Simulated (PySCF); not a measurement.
## Single-point calculation of CH2ClNSi

The run: single-point calculation of CH2ClNSi, SMILES N#C[SiH2]Cl. Method and program: wB97M-V/def2-SVPD, RKS (PySCF 2.14.0).

A bond length was changed on purpose from its optimised value.

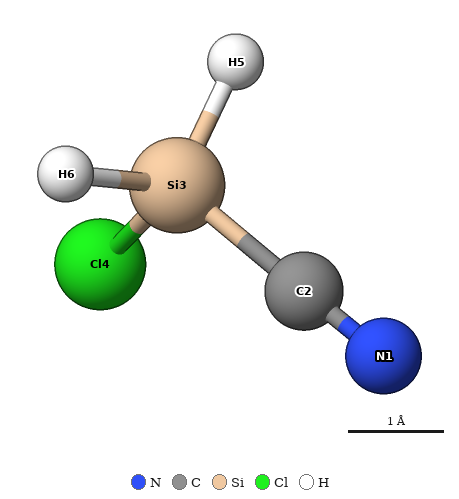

The structure as given in the input (ball-and-stick view, seen at a tilt; atoms are numbered from 1 in the order of the input). Bond lengths as drawn: Cl–Si 2.03 Å, C–N 1.15 Å, C–Si 1.85 Å and H–Si 1.47 to 1.70 Å.

## Input (input.py)
```python
from pyscf import gto, dft

molecule = gto.M(
    atom='''
N      0.725046    -2.319972     0.698819
C      0.418146    -1.285772     0.295819
Si    -0.045754     0.383028    -0.339781
Cl    -1.884154     0.250128    -1.200881
H      0.958546     0.774228    -1.346481
H     -0.096700     1.443000     0.983200
''',
    max_memory=1860,
    basis='def2-svpd',
    verbose=3,
    spin=0,
)

mf = dft.RKS(molecule)
mf.xc = 'wb97m-v'
mf.conv_tol = 1e-10
mf.grids.level = 5
mf.nlcgrids.level = 1
mf.kernel()
if not mf.converged:
    mf = mf.newton().run(mf.mo_coeff, mf.mo_occ)

etot = mf.e_tot
print('E = %.10f Eh' % etot)
```

Launched with:
```bash
OMP_NUM_THREADS=1 python input.py
```

## Output
```
converged SCF energy = -843.407037408126
E = -843.4070374081 Eh
```

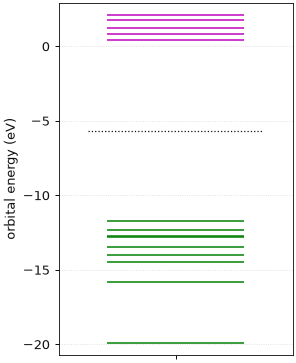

Orbital energies near the frontier; the dotted line parts filled from empty levels, and levels within 0.02 eV of each other stand side by side. Highest filled −11.73 eV, lowest empty 0.43 eV, 12.16 eV apart.

## Results in brief

- outcome: converged
- total energy: −843.407037 hartree
- basis functions: 107
- HOMO: −11.73 eV
- LUMO: 0.43 eV
- dipole moment: 2.98 D
- hardware: 1 thread of Intel Xeon @ 2.70GHz, 189 GiB of memory available, shared host
- wall time: 86 s
- peak memory: 0.62 GiB
